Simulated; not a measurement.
```xyz
9
charge 1, multiplicity 1
C    -0.4175    1.4128   -1.2795
C     0.0286    0.5841   -0.5364
C     0.5723   -0.4033    0.3340
O    -0.6147   -1.0177    1.1185
H    -0.8079    2.1561   -1.9419
H     1.0474   -1.2363   -0.1856
H     1.1998   -0.0041    1.1302
H    -0.4309   -1.8876    1.5178
H    -1.4263   -1.0465    0.5777
```

Work out the structure from the coordinates.

The species is C3H5O(+). The point group is C1. Coordination: 2 C linear; 1 C tetrahedral; 1 O trigonal pyramidal.

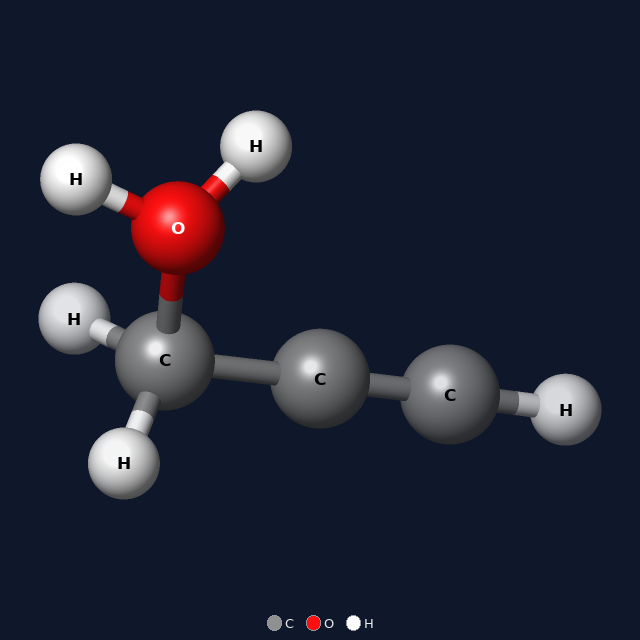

The picture comes from a calculation with the program.

Time and hardware: the PBE-D4/def2-TZVPP run behind this (9 atoms in its input) took 1.7 s on 2 threads of Arm Neoverse V2. The host was shared, so the time is rough. The program was a development build.
